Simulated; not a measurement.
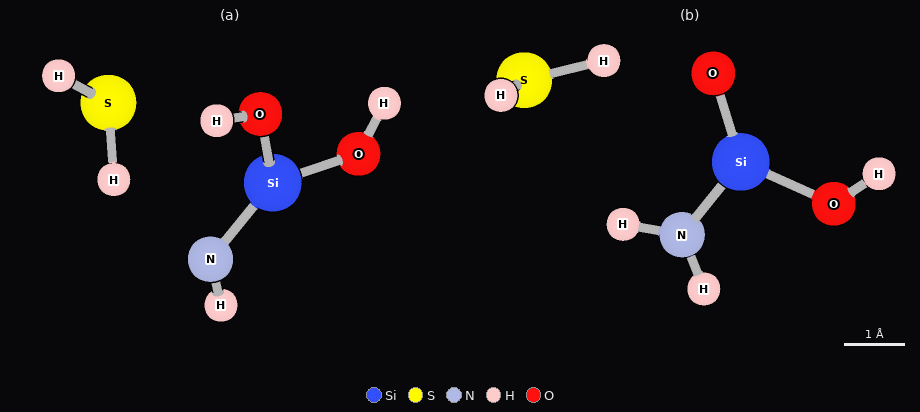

The structure of SiNH5SO2 before (left) and after (right) a relaxation, at one scale.

The picture is a ball-and-stick view, seen at a tilt.

The run was meant to prepare an end point of a later path (reaction) calculation, from a guessed geometry; whether the relaxed structure still is that end point isn't judged here.

All numbers below come from an electronic-structure code, RKS BLYP/6-31G.

Input file:
```yaml
crystal:
  periodic: [false, false, false]
  atoms:
    - { symbol: Si, position_ang: [-0.873871, -0.154871, 0.435266] }
    - { symbol: S, position_ang: [2.330228, -0.366144, -0.863841] }
    - { symbol: "N", position_ang: [-1.110873, -0.422869, -1.187421] }
    - { symbol: H, position_ang: [1.168088, -0.38942, -1.605085] }
    - { symbol: O, position_ang: [-0.508681, 1.420579, 1.021569] }
    - { symbol: O, position_ang: [-0.995205, -1.13506, 1.84423] }
    - { symbol: H, position_ang: [2.667789, 0.943873, -1.210322] }
    - { symbol: H, position_ang: [-1.459034, -1.321699, -1.549187] }
    - { symbol: H, position_ang: [-0.457923, 2.17578, 0.392628] }
    - { symbol: H, position_ang: [-0.760618, -0.750169, 2.722263] }
basis:
  gaussian: { orbitals: "6-31G" }
hamiltonian:
  xc: blyp
relax:
  f_tol: 0.03
  max_steps: 50
output:
  orbitals: {}
```

Launched with:
```bash
dft run input.yaml --threads 1 --pin off --max-ram 2048MiB --backend cpu --events-out ev --progress --plain --runs-dir out
```

Describe what moved and what it gained.

H9 moves most after the best rigid fit: 2.54 Å. Largest moves by element: H 2.54 Å, S 1.45 Å, O 1.19 Å, N 0.88 Å, Si 0.42 Å. Among the contacts that change: S2–H9 3.977 → 1.422 Å, S2–H4 1.379 → 3.007 Å, N3–H4 2.317 → 1.021 Å, O5–H9 0.984 → 1.884 Å. New bonds form, among them: N3–H4 (2.32 → 1.02 Å), S2–H9 (3.98 → 1.42 Å). Bonds break, among them: O5–H9 (0.98 → 1.88 Å), S2–H4 (1.38 → 3.01 Å). Bond angles that change, for instance: N3–Si1–O6 134.2° → 104.7°, O5–Si1–O6 104.9° → 127.7°, N3–Si1–O5 120.7° → 127.5°. Over 26 accepted moves (27 points after the start) the energy falls by 28.7 kcal/mol. Largest force component: 0.56 eV/Å at the start, 0.026 eV/Å at the end. The line search rejected the trial step at point 24 of the run, counted from 0. Cost: 2.6 min on 1 thread of AMD EPYC 7R43 64-Core Processor (Zen 3) (shared host), peak memory 0.17 GiB.

Limits of the set-up: the start holds two separate molecules, 2.3 Å apart at their closest, whose relative position is a soft coordinate and is computed without a dispersion correction; the basis has no polarisation functions, which atoms past neon need.
